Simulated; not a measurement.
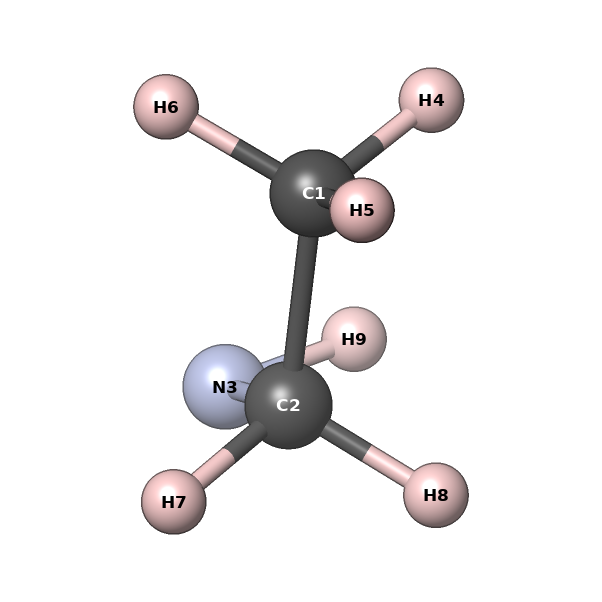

Figure made from data computed with an electronic-structure code.

N3 lies behind C2. The molecule seen a little off the C2–N3 bond, C2 in front. Atoms fade into the background with distance from the viewer. Charge 0, doublet. Geometry: moved along internal coordinates away from the minimum.

Q: What is the torsion angle C1–C2–N3–H9? The sign is positive where the front bond must turn clockwise to cover the back bond.

A: 75°, synclinal (gauche).

The run behind this (9 atoms in its input) took 0.85 s on 4 threads (processor not recorded). The program was a development build.
